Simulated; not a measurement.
# Simulated STM of Re(0001)-(2x1)-Ce surface alloy

What would an STM show on Re(0001)-(2x1)-Ce surface alloy at several biases?

Calculated with an electronic-structure code; plane-wave DFT, PBE, built-in PAW, in the first sound run; inputs show where later runs differ.

### 1. Starting point

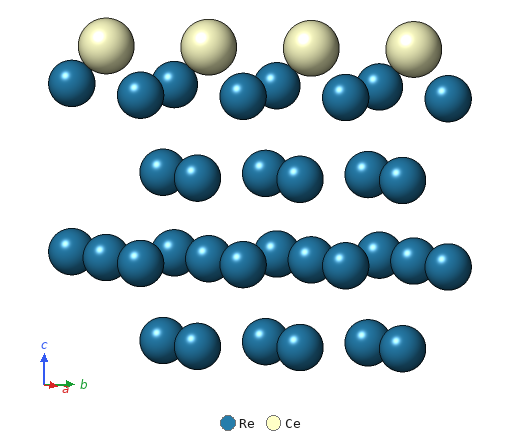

The cell as given, from the side, with the c axis up (rhenium blue, cerium light yellow). 1×3×1 cells are drawn. Some periodic images of atoms are drawn too.

The cell holds 8 atoms: 7 Re and 1 Ce. Its edges and angles: a = 5.520 Å, b = 2.760 Å, c = 24.834 Å, α = 90.0°, β = 90.0°, γ = 60.0°. Vacuum lies along c.

### 2. Relaxing the slab

The structure is relaxed first, because levels and dipoles at a surface follow the positions of the outer atoms.

The input, input.yaml:

```yaml
crystal:
  lattice:
    - [5.52, 0.0, 0.0]
    - [1.38, 2.3902301144, 0.0]
    - [0.0, 0.0, 24.8341]
  atoms:
    - { symbol: Re, position: [0.33333333, 0.66666667, 0.3422713124] }
    - { symbol: Re, position: [0.83333333, 0.66666667, 0.3422713124] }
    - { symbol: Re, position: [0.0, 0.0, 0.4320148505] }
    - { symbol: Re, position: [0.5, 0.0, 0.4320148505] }
    - { symbol: Re, position: [0.33333333, 0.66666667, 0.5217583887] }
    - { symbol: Re, position: [0.83333333, 0.66666667, 0.5217583887] }
    - { symbol: Re, position: [0.0, 0.0, 0.6115019268] }
    - { symbol: Ce, position: [0.5, 0.0, 0.6577286876] }
kpoints:
  mp_grid: { grid: [6, 11, 1] }
hamiltonian:
  xc: pbe
scf:
  occupations: { method: fermi_dirac, width: 0.1 }
  convergence: { dr2_threshold: 1.0e-08 }
efield:
  axis: 3
  dipole_correction: true
  ramp_position: 0.97
  ramp_width: 0.06
relax:
  f_tol: 0.015
  max_steps: 90
  constraints: [{ sites: [0, 1, 2, 3] }]
output:
  write_potential: true
  write_density: true
  volumetric_format: npy
```

Run with:

```bash
> dft run input.yaml --threads 2 --pin off --max-ram 3072MiB --backend cpu --events-out ev --progress --plain --runs-dir out
```

Numbers of over 12 decimals in the logs are rounded to 6 here.

The program printed:

```text
Warning: crystal.symmetry: narrowed to the stabiliser of the k-point mesh — unitary ops 2 → 1; excluded 1 operation that carries a point of the 6×11×1 mesh (shift [0, 0, 0]) off the mesh (the run samples exactly the mesh kpoints.mp_grid names, as under crystal.symmetry.detect: false, and its converged state has the mesh's symmetry, not the crystal's; ε∞, the Born charges and the force constants of a linear response (`dielectric:` by the response, `phonons.method: dfpt`) are averaged over those of the crystal's operations that the state keeps within a tolerance, where `mesh_tensors`, `unaveraged_element` or `gamma_mean_max_change_ev_ang2` stands beside them; [rest of the remark cut]
Engine: dft, x86_64-unknown-linux-gnu
Pseudopotentials: kind: paw
Pseudopotential: Re, paw, valence charge 15, recommended cutoff 420 eV (normal), Re.paw
Pseudopotential: Ce, paw, valence charge 12, recommended cutoff 420 eV (normal), Ce.paw
Functional definition: PBE
  parameter kappa = 0.804
  parameter beta = 0.066725
  exchange = pbe_x(kappa = kappa, mu = beta*pi^2/3)
  correlation = pbe_c(beta = beta)
Crystal: 8 atoms, lattice volume = 327.663 Å³
Basis set: ecut = 420 eV, 6381 PW (Γ), exchange–correlation on 80×40×360 points (8 copies of the dense FFT grid, shifted against one another)
Bands: 71, of which v1, the nominal top of the filled ones, is band 59 counted from 1 (58 counted from 0)
Symmetry: 1 space group operations
k-points: 34 of 66 (time reversal used)
Non-local potential: Re, projectors of the file, l = 0: 3, l = 1: 2, l = 2: 2, l = 3: 1
Non-local potential: Ce, projectors of the file, l = 0: 3, l = 1: 2, l = 2: 2, l = 3: 3
PAW form: soft (Blöchl's): semilocal exchange-correlation on the pseudo side does not see the compensation charge
PAW one-centre angular grid: Re, 590 points (default); XC on 64 Gauss nodes
PAW one-centre angular grid: Ce, 590 points (default); XC on 64 Gauss nodes
Initial density: superposition of atomic densities (neutral atoms: chi_scale 0, normalization atom), corrected by the library's trained network
Initial wavefunctions: pseudopotential atomic-orbital guess
Functional: x = pbe(κ = 0.804, μ = 0.219515), c = pbe(β = 0.066725)
SCF iter   1: F=—  HF=-82647.737711 eV  |F-HF|=—  |Δ(HF+E_count)|=         —  Δρ=9.23e-3  dr2=3.08e0  ethr=1.77e-3  p=0.172 e·Å  D=9.50e-2 V/Å  ΔV_dip=-2.36 eV  dr2_dipole=5.33e-1  V_vac-E_F(+/−)=2.61/4.97 eV  ⟨swp⟩=8.8  Hψ=11755  notcnv=0
efield: sawtooth ramp at fractional position 0.9700 (set: `efield.ramp_position`, or a place that a band, a saddle search or an elastic batch's reference lends), width 0.0600; the density the first Hamiltonian is built on has a dipole p = 0.172 e·Å; the dipole correction subtracts the counter field D = 9.50e-2 V/Å, which shifts the + side's vacuum level by -2.36 eV against the − side's; the planar-averaged density in the ramp window peaks in size at 6.7e-5 e/Å³
preconditioner: auto → LDOS  [metal: Δε(μ)=0.012 eV  Ē_g=5.241 eV  σ=0.100 eV  W_gap=0.03  n_scr=54 (ndim 8)  ℏωp=15.8 eV  f_vac=0.541  D(μ)=12.37/eV (n_scr^D=76)  β→1.0]
SCF iter   2: F=—  HF=-82647.676946 eV  |F-HF|=—  |Δ(HF+E_count)|=   6.08e-2  Δρ=5.06e-3  dr2=1.75e-1  ethr=1.77e-3  p=0.174 e·Å  D=9.61e-2 V/Å  ΔV_dip=-2.39 eV  dr2_dipole=8.71e-4  V_vac-E_F(+/−)=2.59/4.98 eV  ⟨swp⟩=2.3  Hψ=3087  notcnv=0
SCF iter   3: F=—  HF=-82647.668225 eV  |F-HF|=—  |Δ(HF+E_count)|=   8.72e-3  Δρ=2.57e-3  dr2=4.90e-2  ethr=1.49e-4  p=0.182 e·Å  D=1.00e-1 V/Å  ΔV_dip=-2.49 eV  dr2_dipole=4.95e-4  V_vac-E_F(+/−)=2.54/5.04 eV  ⟨swp⟩=2.3  Hψ=3888  notcnv=0
SCF iter   4: F=—  HF=-82647.661670 eV  |F-HF|=—  |Δ(HF+E_count)|=   6.55e-3  Δρ=5.72e-4  dr2=3.45e-3  ethr=4.19e-5  p=0.181 e·Å  D=9.97e-2 V/Å  ΔV_dip=-2.48 eV  dr2_dipole=1.07e-3  V_vac-E_F(+/−)=2.56/5.04 eV  ⟨swp⟩=2.4  Hψ=3881  notcnv=0
SCF iter   5: F=—  HF=-82647.661584 eV  |F-HF|=—  |Δ(HF+E_count)|=   8.56e-5  Δρ=1.80e-4  dr2=1.39e-4  ethr=2.95e-6  p=0.181 e·Å  D=1.00e-1 V/Å  ΔV_dip=-2.48 eV  dr2_dipole=1.29e-6  V_vac-E_F(+/−)=2.56/5.04 eV  ⟨swp⟩=2.1  Hψ=3378  notcnv=0
SCF iter   6: F=—  HF=-82647.661662 eV  |F-HF|=—  |Δ(HF+E_count)|=   7.83e-5  Δρ=7.83e-5  dr2=3.65e-5  ethr=1.19e-7  p=0.181 e·Å  D=1.00e-1 V/Å  ΔV_dip=-2.49 eV  dr2_dipole=3.74e-6  V_vac-E_F(+/−)=2.56/5.05 eV  ⟨swp⟩=2.4  Hψ=3975  notcnv=0
SCF iter   7: F=—  HF=-82647.661686 eV  |F-HF|=—  |Δ(HF+E_count)|=   2.39e-5  Δρ=4.60e-5  dr2=7.88e-6  ethr=3.12e-8  p=0.182 e·Å  D=1.00e-1 V/Å  ΔV_dip=-2.49 eV  dr2_dipole=2.50e-8  V_vac-E_F(+/−)=2.56/5.05 eV  ⟨swp⟩=2.4  Hψ=3760  notcnv=0
SCF iter   8: F=—  HF=-82647.661683 eV  |F-HF|=—  |Δ(HF+E_count)|=   2.96e-6  Δρ=2.06e-5  dr2=1.68e-6  ethr=6.74e-9  p=0.182 e·Å  D=1.00e-1 V/Å  ΔV_dip=-2.49 eV  dr2_dipole=4.70e-9  V_vac-E_F(+/−)=2.56/5.05 eV  ⟨swp⟩=2.6  Hψ=4198  notcnv=0
SCF iter   9: F=—  HF=-82647.661684 eV  |F-HF|=—  |Δ(HF+E_count)|=   5.78e-7  Δρ=9.48e-6  dr2=7.04e-7  ethr=1.43e-9  p=0.182 e·Å  D=1.00e-1 V/Å  ΔV_dip=-2.49 eV  dr2_dipole=7.81e-8  V_vac-E_F(+/−)=2.56/5.05 eV  ⟨swp⟩=2.3  Hψ=3947  notcnv=0
SCF iter  10: F=—  HF=-82647.661684 eV  |F-HF|=—  |Δ(HF+E_count)|=   2.33e-7  Δρ=4.53e-6  dr2=1.13e-7  ethr=6.02e-10  p=0.182 e·Å  D=1.00e-1 V/Å  ΔV_dip=-2.49 eV  dr2_dipole=1.23e-10  V_vac-E_F(+/−)=2.56/5.05 eV  ⟨swp⟩=1.8  Hψ=2784  notcnv=0
SCF iter  11: F=—  HF=-82647.661684 eV  |F-HF|=—  |Δ(HF+E_count)|=   9.69e-8  Δρ=1.79e-6  dr2=3.78e-8  ethr=9.69e-11  p=0.182 e·Å  D=1.00e-1 V/Å  ΔV_dip=-2.49 eV  dr2_dipole=9.05e-9  V_vac-E_F(+/−)=2.56/5.05 eV  ⟨swp⟩=2.2  Hψ=3838  notcnv=0
SCF iter  12: F=-82647.661684 eV  HF=-82647.661684 eV  |F-HF|=5.82e-10  |Δ(HF+E_count)|=   1.01e-8  Δρ=9.09e-7  dr2=3.02e-9  ethr=8.55e-12  p=0.182 e·Å  D=1.00e-1 V/Å  ΔV_dip=-2.49 eV  dr2_dipole=5.01e-11  V_vac-E_F(+/−)=2.56/5.05 eV  ⟨swp⟩=9.0  Hψ=19825  notcnv=0
SCF 1 converged in 12 iterations: F = -82647.661684 eV  dr2 = 3.02e-9
  greatest PAW one-centre occupation: 1.000 electrons in one spin orbital (limit 2), on the Re atom at site 5 (counted from 0), in its partial waves of l = 0
relax step   1: F+E_penalty+E_count = -82647.66168436 eV  Δ(F+E_penalty+E_count) = +0.000e0 eV  max|allowed force component| = 8.574e-1 eV/Å  Δτ_max = 0.0000 Å  (12 SCF iters, accepted)
Initial density: handed on by an earlier stage of this run
Initial wavefunctions: those handed on with the density
SCF iter   1: F=—  HF=-82648.152045 eV  |F-HF|=—  |Δ(HF+E_count)|=         —  Δρ=1.66e-2  dr2=3.98e0  ethr=3.10e-3  p=0.182 e·Å  D=1.00e-1 V/Å  ΔV_dip=-2.49 eV  dr2_dipole=4.93e-1  V_vac-E_F(+/−)=2.57/5.06 eV  ⟨swp⟩=5.9  Hψ=7091  notcnv=0
[...]
SCF iter   8: F=—  HF=-82647.893633 eV  |F-HF|=—  |Δ(HF+E_count)|=   4.94e-6  Δρ=2.02e-5  dr2=2.27e-6  ethr=1.17e-8  p=0.170 e·Å  D=9.37e-2 V/Å  ΔV_dip=-2.33 eV  dr2_dipole=2.36e-8  V_vac-E_F(+/−)=2.74/5.07 eV  ⟨swp⟩=2.2  Hψ=3559  notcnv=0
SCF iter   9: F=—  HF=-82647.893621 eV  |F-HF|=—  |Δ(HF+E_count)|=   1.21e-5  Δρ=5.84e-6  dr2=1.39e-7  ethr=1.94e-9  p=0.170 e·Å  D=9.36e-2 V/Å  ΔV_dip=-2.33 eV  dr2_dipole=6.80e-9  V_vac-E_F(+/−)=2.74/5.07 eV  ⟨swp⟩=2.8  Hψ=4132  notcnv=0
SCF iter  10: F=—  HF=-82647.893621 eV  |F-HF|=—  |Δ(HF+E_count)|=   7.10e-8  Δρ=2.35e-6  dr2=6.06e-8  ethr=1.19e-10  p=0.170 e·Å  D=9.36e-2 V/Å  ΔV_dip=-2.32 eV  dr2_dipole=9.23e-10  V_vac-E_F(+/−)=2.74/5.07 eV  ⟨swp⟩=3.0  Hψ=4644  notcnv=0
SCF iter  11: F=-82647.893621 eV  HF=-82647.893621 eV  |F-HF|=5.02e-9  |Δ(HF+E_count)|=   1.82e-8  Δρ=8.98e-7  dr2=5.98e-9  ethr=8.55e-12  p=0.169 e·Å  D=9.36e-2 V/Å  ΔV_dip=-2.32 eV  dr2_dipole=1.97e-9  V_vac-E_F(+/−)=2.74/5.07 eV  ⟨swp⟩=9.8  Hψ=20590  notcnv=0
SCF 3 converged in 11 iterations: F = -82647.893621 eV  dr2 = 5.98e-9
relax step   3: F+E_penalty+E_count = -82647.89362068 eV  Δ(F+E_penalty+E_count) = -1.390e-2 eV  max|allowed force component| = 1.405e-1 eV/Å  Δτ_max = 0.1558 Å  (11 SCF iters, accepted)
[...]
relax step   4: F+E_penalty+E_count = -82647.89994172 eV  Δ(F+E_penalty+E_count) = -6.321e-3 eV  max|allowed force component| = 2.894e-2 eV/Å  Δτ_max = 0.0601 Å  (10 SCF iters, accepted)
SCF iter   1: F=—  HF=-82647.900130 eV  |F-HF|=—  |Δ(HF+E_count)|=         —  Δρ=2.53e-4  dr2=7.56e-4  ethr=1.77e-5  p=0.173 e·Å  D=9.57e-2 V/Å  ΔV_dip=-2.38 eV  dr2_dipole=1.59e-6  V_vac-E_F(+/−)=2.70/5.08 eV  ⟨swp⟩=1.5  Hψ=3090  notcnv=0
efield: sawtooth ramp at fractional position 0.9700 (set: `efield.ramp_position`, or a place that a band, a saddle search or an elastic batch's reference lends), width 0.0600; the density the first Hamiltonian is built on has a dipole p = 0.173 e·Å; the dipole correction subtracts the counter field D = 9.57e-2 V/Å, which shifts the + side's vacuum level by -2.38 eV against the − side's; the planar-averaged density in the ramp window peaks in size at 1.1e-6 e/Å³
preconditioner: auto → LDOS  [metal: Δε(μ)=0.014 eV  Ē_g=5.329 eV  σ=0.100 eV  W_gap=0.04  n_scr=54 (ndim 8)  ℏωp=15.8 eV  f_vac=0.550  D(μ)=10.85/eV (n_scr^D=66)  β→1.0]
SCF iter   2: F=—  HF=-82647.900111 eV  |F-HF|=—  |Δ(HF+E_count)|=   1.88e-5  Δρ=2.12e-4  dr2=4.78e-4  ethr=6.46e-7  p=0.173 e·Å  D=9.58e-2 V/Å  ΔV_dip=-2.38 eV  dr2_dipole=1.13e-6  V_vac-E_F(+/−)=2.70/5.08 eV  ⟨swp⟩=2.4  Hψ=3848  notcnv=0
SCF iter   3: F=—  HF=-82647.900060 eV  |F-HF|=—  |Δ(HF+E_count)|=   5.03e-5  Δρ=4.03e-5  dr2=1.65e-5  ethr=4.08e-7  p=0.173 e·Å  D=9.57e-2 V/Å  ΔV_dip=-2.38 eV  dr2_dipole=5.96e-7  V_vac-E_F(+/−)=2.70/5.08 eV  ⟨swp⟩=2.0  Hψ=3452  notcnv=0
SCF iter   4: F=—  HF=-82647.900062 eV  |F-HF|=—  |Δ(HF+E_count)|=   2.05e-6  Δρ=1.97e-5  dr2=1.50e-6  ethr=1.41e-8  p=0.173 e·Å  D=9.57e-2 V/Å  ΔV_dip=-2.38 eV  dr2_dipole=3.16e-9  V_vac-E_F(+/−)=2.70/5.08 eV  ⟨swp⟩=3.0  Hψ=4664  notcnv=0
SCF iter   5: F=—  HF=-82647.900057 eV  |F-HF|=—  |Δ(HF+E_count)|=   5.16e-6  Δρ=7.60e-6  dr2=2.67e-7  ethr=1.29e-9  p=0.173 e·Å  D=9.57e-2 V/Å  ΔV_dip=-2.38 eV  dr2_dipole=1.13e-8  V_vac-E_F(+/−)=2.70/5.08 eV  ⟨swp⟩=2.1  Hψ=3635  notcnv=0
SCF iter   6: F=—  HF=-82647.900057 eV  |F-HF|=—  |Δ(HF+E_count)|=   1.22e-7  Δρ=3.18e-6  dr2=5.90e-8  ethr=2.28e-10  p=0.173 e·Å  D=9.57e-2 V/Å  ΔV_dip=-2.38 eV  dr2_dipole=8.85e-9  V_vac-E_F(+/−)=2.70/5.08 eV  ⟨swp⟩=2.1  Hψ=3726  notcnv=0
SCF iter   7: F=-82647.900057 eV  HF=-82647.900057 eV  |F-HF|=8.88e-9  |Δ(HF+E_count)|=   2.15e-8  Δρ=1.19e-6  dr2=8.37e-9  ethr=8.55e-12  p=0.173 e·Å  D=9.57e-2 V/Å  ΔV_dip=-2.38 eV  dr2_dipole=1.35e-9  V_vac-E_F(+/−)=2.70/5.08 eV  ⟨swp⟩=9.8  Hψ=20984  notcnv=0
SCF 5 converged in 7 iterations: F = -82647.900057 eV  dr2 = 8.37e-9
relax step   5: F+E_penalty+E_count = -82647.90005747 eV  Δ(F+E_penalty+E_count) = -1.157e-4 eV  max|allowed force component| = 1.238e-2 eV/Å  Δτ_max = 0.0027 Å  (7 SCF iters, accepted)
NSCF: frozen V_eff on 34 k-points
the band table was solved once a step of the walk had ended and its energy, with any forces and stress, was formed, with the checks that follow a solve (11828 applications of the Hamiltonian). They found nothing against the state; the energy, forces and stress were not computed again (output.eigenvalues in the input reference)
WARN: The output density's exchange-correlation potential varies sharply where the density is thin. Do not read a vacuum level from v_tot or v_xc, or from such a field of the output density. On a cell that repeats whose density bears no net charge and no dipole along the vacuum's axis use v_es (v_loc + v_h of the components); under efield.dipole_correction with no amplitude use v_es + v_field, which holds any externa [...]
SCF converged after 7 iterations
Free energy (F): -82647.900057 eV
Harris-Foulkes:  -82647.900057 eV  (|F-HF|=8.88e-9)
Internal energy: -82647.534421 eV  (E = F + TS)
E sigma→0 (E₀):  -82647.717239 eV
Entropy (-TS):   -0.365637 eV (-45.705 meV/atom)
Fermi energy:    6.593456 eV
Dipole field:    D = 0.095700 V/Å  (p = 0.173292 e·Å, saw-weighted, corrected)
Work function:   Φ+ = 2.7013 eV   Φ− = 5.0780 eV
Levels:          The Fermi level and band energies are counted from a zero that moves with the ramp; work functions are not
--- Per-component energies (eV) ---
  E_band       = -2423.228506
  E_kinetic    = 4151.908987
  E_local      = -163423.206390  (includes V_loc(G=0)·N_el)
  E_nonlocal   = 304.961043
  E_hartree    = 79938.044586
  E_xc         = -3045.645113
  E_vxc        = -2369.466571  (∫ρ·V_xc dr)
  E_paw        = -66092.791417  (= ΣΔE_a)
  E_vpaw       = -970.044764  (= ΣTr[D̂ρ^β])
  E_aug_tail   = -0.000536  (compensation charges beyond the density's cutoff)
  E_efield     = 0.008292  (sawtooth field / dipole correction)
  E_vefield    = 6.533935  (∫n·V_field dr)
  E_ewald      = 65519.186127
  E_smearing   = -0.365637  (= −TS)
  E_closure    = 0.000000  (closes the sum)
  Σ components = -82647.900057   (vs F -82647.900057, Δ=0.00e0)
--- Forces (eV/Å), atoms counted from 1 ---
  atom   1  Re    -0.01474324     0.00131443     0.98813661
  atom   2  Re     0.01591217     0.00539395     0.73539523
  atom   3  Re     0.18354149    -0.10661678    -0.39754085
  atom   4  Re    -0.18497084     0.10011708    -1.32147793
  atom   5  Re    -0.00184987     0.00103078    -0.00732411
  atom   6  Re     0.00004867     0.00039641    -0.00630604
  atom   7  Re     0.01080155    -0.00536479     0.01238019
  atom   8  Ce    -0.00875315     0.00373456    -0.00331357
  max |Σ_I F_I| component: 5.05e-5 eV/Å
--- Band table (eV; the first three rows and the last of 34) ---
  k-point 0: bands = [... 55 lower, 6.0114, 6.3303, 6.3465, 6.7995, 6.8458, 6.8952, 6.9644, 7.0937, ... 8 higher]
  k-point 1: bands = [... 55 lower, 5.9202, 6.1265, 6.2844, 6.4350, 6.7314, 6.8550, 6.9159, 7.1441, ... 8 higher]
  k-point 2: bands = [... 55 lower, 5.8315, 5.9609, 6.1380, 6.2297, 6.5167, 6.7434, 6.8308, 7.0130, ... 8 higher]
  k-point 33: bands = [... 55 lower, 5.5349, 6.0195, 6.2718, 6.5344, 6.8800, 7.0931, 7.1468, 7.3934, ... 8 higher]
--- Relaxed structure (5 steps of the walk, 5 accepted, 0 SCFs on fresh bases) ---
  F+E_penalty+E_count = -82647.90005747 eV   max|allowed force component| = 1.238e-2 eV/Å
  atoms:
    - { symbol: Re, position: [0.333333, 0.66666667, 0.3422713124] }
    - { symbol: Re, position: [0.833333, 0.666667, 0.3422713124] }
    - { symbol: Re, position: [0.0, 0.0, 0.4320148505] }
    - { symbol: Re, position: [0.5, 0.0, 0.4320148505] }
    - { symbol: Re, position: [0.341979, 0.658343, 0.523228] }
    - { symbol: Re, position: [0.828087, 0.672202, 0.522468] }
    - { symbol: Re, position: [0.010974, -0.010691, 0.606058] }
    - { symbol: Ce, position: [0.491857, 0.00815044, 0.646070] }
```

Elapsed: 81 s, on 2 threads of AMD EPYC 9R45, shared host; peak memory 1 GiB; 2.7 min of CPU time.

This run has no spin polarisation, although Ce can carry a moment.

Step by step:

```
step  energy less that of the first step (eV)  largest force component (eV/Å)
   1                                   0.0000                          0.8574
   2                                  -0.2180                          0.2769
   3                                  -0.2319                          0.1405
   4                                  -0.2383                          0.0289
   5                                  -0.2384                          0.0124
```

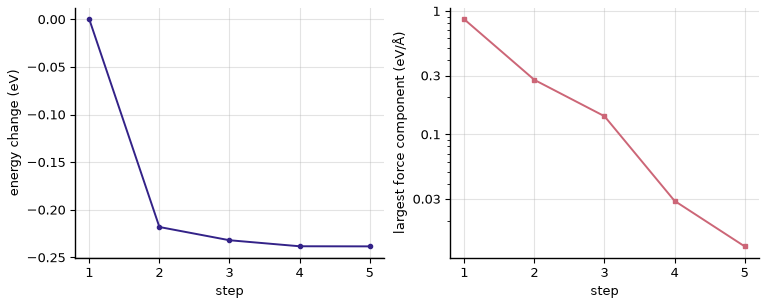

Energy and largest force along the relaxation.

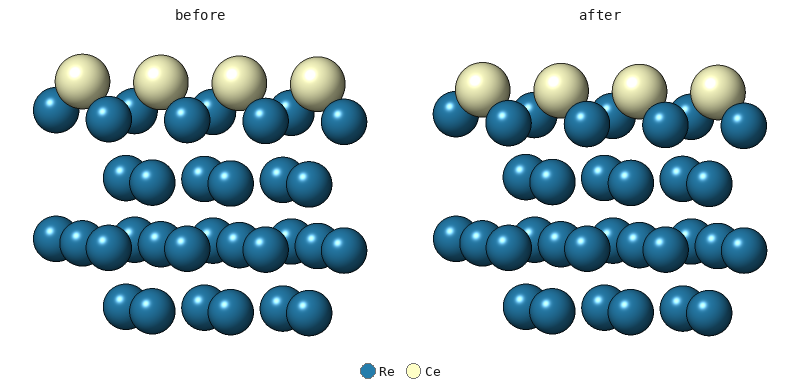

The structure before and after the relaxation, drawn at the same scale.

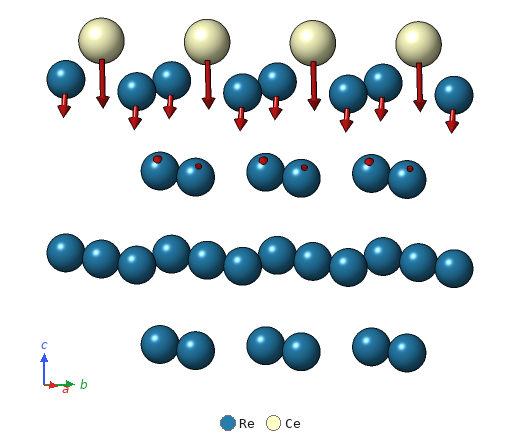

Displacements in the relaxation, exaggerated; the longest in the cell stands for 0.29 Å. 1×3×1 cells are drawn. Some periodic images of atoms are drawn too.

The atoms that moved most (Å):

| atom | dx | dy | dz | length |
| --- | --- | --- | --- | --- |
| Ce8 | -0.034 | 0.019 | -0.290 | 0.292 |
| Re7 | 0.046 | -0.026 | -0.135 | 0.145 |
| Re5 | 0.036 | -0.020 | 0.036 | 0.055 |
| Re6 | -0.021 | 0.013 | 0.018 | 0.031 |

This step gave:

* energy at zero smearing: -82647.7172 eV
* work function, upper face: 2.701 eV
* work function, lower face: 5.078 eV
* dipole along the normal: 0.1733 e·Å
* step between the vacuum levels: -2.377 eV

The relaxation took 5 steps and lowered the energy by 0.24 eV; the largest force on the free atoms ends at 0.012 eV/Å.

The work function of the upper face is 2.70 eV.

(Continued in part 2 of 3.)

[Logs are printed without paths, hosts, clocks, repeated set-up lines and the standing remarks that a program may print on its own settings, such as how far it seeks lower states.]

[Hosts, paths, dates, database ids (printed as entryN), source tags and the programs' standing remarks are cut or masked in the printed files.]
